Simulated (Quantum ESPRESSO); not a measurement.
**HfO2 (001), fluorite: the electronic dielectric constant against in-plane strain**

How does ε∞, from linear response (ph.x, fixed occupations, ions clamped), follow the in-plane strain? The symmetry of the cell is held, so distortions that would lower it, which this phase may prefer, aren't tested.

Calculated with Quantum ESPRESSO 7.5, PBEsol, GBRV 1.5 ultrasoft potentials, cutoff 680 eV, Fermi–Dirac smearing 0.02 eV, k-mesh 8×8×6, no spin polarisation, no spin-orbit coupling.

| in-plane strain (%) | V (Å³/atom) | ε_xx | ε_yy | ε_zz | mean | gap (eV) |
| --- | --- | --- | --- | --- | --- | --- |
| −3 | 10.098 | 5.165 | 5.165 | 5.469 | 5.266 | 3.442 |
| −2 | 10.262 | 5.192 | 5.192 | 5.391 | 5.258 | 3.627 |
| 0 | 10.600 | 5.262 | 5.262 | 5.265 | 5.263 | 3.773 |
| 1 | 10.774 | 5.306 | 5.306 | 5.216 | 5.276 | 3.623 |
| 2 | 10.951 | 5.354 | 5.354 | 5.175 | 5.294 | 3.462 |
| 3 | 11.132 | 5.406 | 5.406 | 5.142 | 5.318 | 3.264 |

**Question.** Give the mean ε∞ and the long-wavelength refractive index at x = -1, a row left out above (x is the first column).

Least squares with ε = e0 + e1 x + e2 x² gives e0 = 5.2634, e1 = 0.0087929 and e2 = 0.003174. At x = -1 this is 5.258, so n = √ε = 2.293 as an average over directions. The run itself gives 5.257, so the estimate misses by 0.001, a rounding's worth.

Along the table the mean ε∞ doesn't follow the smallest gap simply. Semilocal functionals tend to give ε∞ too large, the k-mesh wasn't converged for it (a zone-centred mesh of this size overestimates it where the gap is small), and polar lattice vibrations add to the static constant, which isn't calculated here.

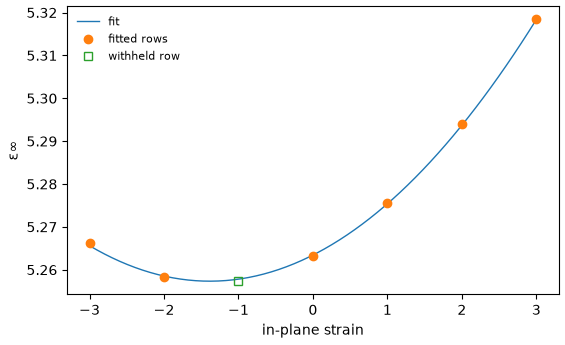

The fitted law, the rows behind it and the withheld row.

Measured cost of this study's runs, whether or not they are used above (Quantum ESPRESSO's pw.x, PBEsol, HfO2, cutoff 680.3 eV), all on 8 MPI ranks of Arm Neoverse V1, shared host:

| run | atoms | k-mesh | runs | wall time |
| --- | --- | --- | --- | --- |
| cell relaxation | 3 | 10×10×10 | 1 | 8.6 s |
| cell relaxation, bands at fixed density and linear response | 6 | 8×8×6 | 7 | 3.4 to 3.9 min each |
